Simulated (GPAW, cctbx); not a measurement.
# Convergence of structure factors with the cutoff: ZnGeAs₂

ZnGeAs₂ in the tetragonal space group I4̄2d, a = 5.765 Å and c = 11.358 Å. Three structure factors of the conventional cell, by PBE in GPAW, with cutoffs from 250 eV to 750 eV on a 4 × 4 × 4 mesh. The geometry is the one relaxed with PBE.

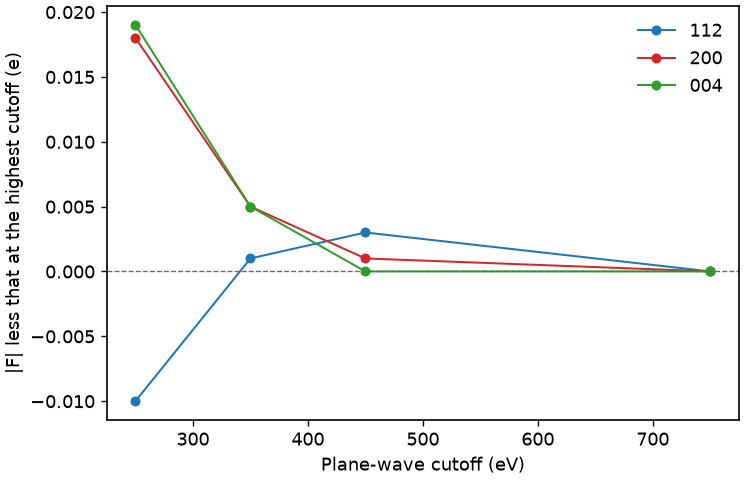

At 250 eV the worst of the three is off by 0.019 e from the last run. From 450 eV on, all three stay within 0.005 e of it. Bonding changes these structure factors by 0.93, 0.77 and 0.70 e, so even the coarsest run gives the change well.

Unless a measurement is named, the values are calculated.

Measured cost of the runs behind these results (ZnGeAs2), on shared hosts:

| program | run | level | atoms | k-mesh | cutoff | hardware | runs | wall time |
| --- | --- | --- | --- | --- | --- | --- | --- | --- |
| GPAW | SCF and density | PBE | 8 | 4×4×4 | 450 eV | 4 MPI ranks of Arm Neoverse V1 | 1 | 23 s |
| cctbx | structure factors | – | – | – | – | 1 thread of Arm Neoverse V1 | 2 | 0.33 to 0.35 s each |
| GPAW | SCF and density | PBE | 8 | 4×4×4 | 250 eV | 4 MPI ranks of Arm Neoverse V1 | 1 | 13 s |
| GPAW | SCF and density | PBE | 8 | 4×4×4 | 350 eV | 4 MPI ranks of Arm Neoverse V1 | 1 | 15 s |
| GPAW | SCF and density | PBE | 8 | 4×4×4 | 750 eV | 4 MPI ranks of Arm Neoverse V1 | 1 | 47 s |

Each time is that of one step. Some steps read the files of earlier runs, which need not all be listed here.
